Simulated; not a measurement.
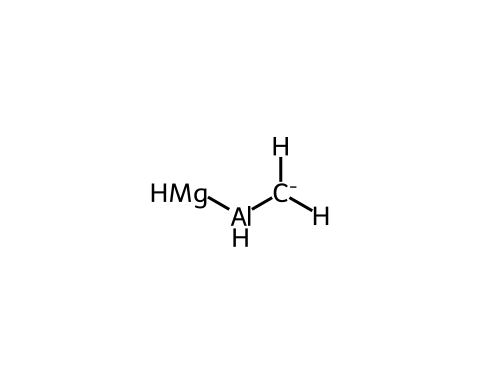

The picture comes from a calculation with the program.

The species has charge −1 and is a spin singlet.

Transcribe the drawing into SMILES.

Answer. [CH2-][AlH][MgH]

What is the molecular formula?

Answer. CH4AlMg, charge -1.

An optimisation with PBE0-D4/def2-TZVPD gave a structure of which point group?

Answer. Cs.

Cost: the PBE0-D4/def2-TZVPD relaxation behind this (7 atoms in its input) took 49 s of wall time on 2 threads of Arm Neoverse V2. The host was shared with other jobs. The program was a development build.
